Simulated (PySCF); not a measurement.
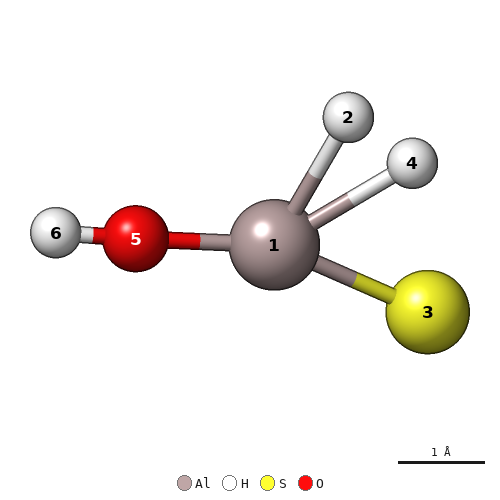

Source: calculation with PySCF.

Orthographic view with a scale bar. Geometry: start.

Write Cartesian coordinates in Å in the frame of the picture: x to the right, y up, z towards the viewer, origin at the mean of the atomic positions.

```xyz
6
AlH3OS
Al  -0.02  -0.31  -0.20
H    0.85   1.17   0.66
S    1.77  -1.09  -0.94
H    1.59   0.64   0.21
O   -1.63  -0.24   0.05
H   -2.56  -0.17   0.21
```

Run time: a run of the PBE0-D4/def2-SVP calculation behind this (6 atoms in its input) needed 23 s (wall time) on 4 threads of Arm Neoverse V2. The host was shared, so the time is rough.
